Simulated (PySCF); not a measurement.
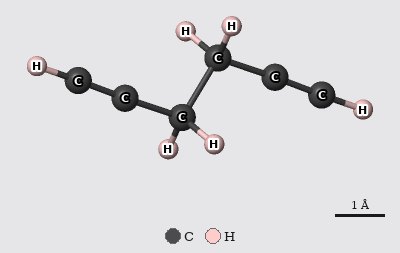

C6H6, before the relaxation. A ball-and-stick model, seen at a tilt.

The start comes from GFN2-xTB.

Computed with PBE0-D3(BJ)/def2-SVP geometry optimisation, gas phase (PySCF).

```xyz
12

C     2.9850    0.1857    0.1610
C     1.8080    0.3285    0.3220
C     0.3755    0.4676    0.4805
C    -0.3754   -0.4684   -0.4832
C    -1.8078   -0.3290   -0.3252
C    -2.9850   -0.1856   -0.1668
H     4.0208    0.0761    0.0369
H     0.0899    1.5047    0.2810
H     0.1011    0.2311    1.5130
H    -0.0897   -1.5058   -0.2854
H    -0.1005   -0.2297   -1.5151
H    -4.0208   -0.0760   -0.0449
```

> Where does the relaxation end?

The largest moves after the best rigid fit, 0.071 Å, are those of H7 and H12. Largest moves by element: H 0.071 Å, C 0.046 Å. Some distances before and after: C1–H7 1.049 → 1.074 Å, C1–C2 1.197 → 1.211 Å, C3–H8 1.094 → 1.103 Å, C2–C3 1.448 → 1.456 Å. Bond angles that change, for instance: H8–C3–H9 108.2° → 106.1°. Over 3 geometry steps the energy falls by 6.63 kJ/mol. The largest force component goes from 1.2 to 0.0047 eV/Å.

The structure at the end:

```xyz
12

C     3.0294    0.1939    0.1699
C     1.8344    0.3233    0.3157
C     0.3934    0.4606    0.4719
C    -0.3932   -0.4609   -0.4758
C    -1.8342   -0.3233   -0.3200
C    -3.0293   -0.1937   -0.1747
H     4.0909    0.0849    0.0464
H     0.0997    1.5077    0.2907
H     0.1114    0.2393    1.5145
H    -0.0997   -1.5081   -0.2943
H    -0.1109   -0.2399   -1.5183
H    -4.0908   -0.0845   -0.0519
```

The end point in the same view:

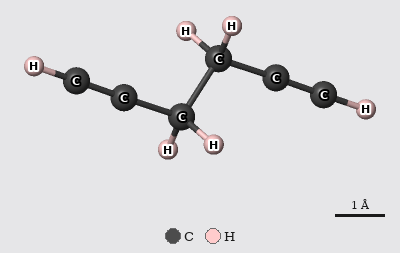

Time and hardware: the PBE0-D3(BJ)/def2-SVP geometry optimisation behind this (12 atoms in its input) took 17 s of wall time on one thread (processor not recorded).
